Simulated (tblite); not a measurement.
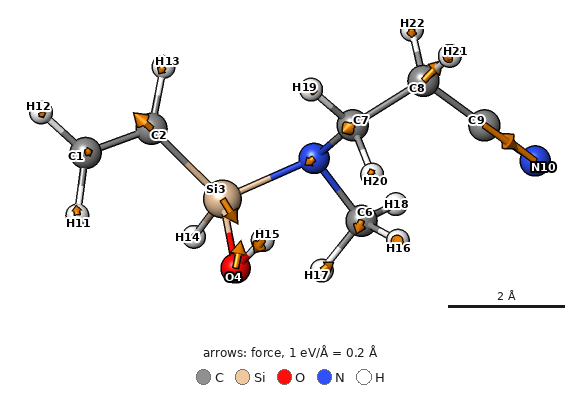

Starting geometry of C₆H₁₂N₂OSi with the computed forces as orange arrows. The picture is a ball-and-stick view, seen at a tilt.

The calculation used GFN2-xTB geometry optimisation, gas phase in tblite. 

What follows when this structure is relaxed?

It isn't relaxed: the largest force vector, on an N atom, is 4.51 eV/Å. The final displacements have little in common with the starting forces (cosine between the two patterns 0.13). Over 211 geometry steps the energy falls by 136.3 kJ/mol. The atom that moves furthest after the best rigid fit is an H atom (2.43 Å). Largest moves by element: H 2.43 Å, O 1.88 Å, C 1.02 Å, N 1.02 Å, Si 0.44 Å. Some distances before and after: O–Si 1.749 → 1.624 Å, C–Si 1.804 → 1.885 Å, C–C 1.485 → 1.549 Å, N–Si 1.781 → 1.731 Å. Among the angles between lasting bonds that change: Si–O–H 104.3° → 121.0°, Si–N–C 106.8° → 119.4°, N–Si–H 106.8° → 116.8°. Among other motions, groups turn about C–Si by about 60°.

Time and hardware: the GFN2-xTB geometry optimisation behind this (22 atoms in its input) took 3.6 s of wall time on one thread of Arm Neoverse N1, with a peak memory of 0.18 GiB. The host was shared, so the time is rough.
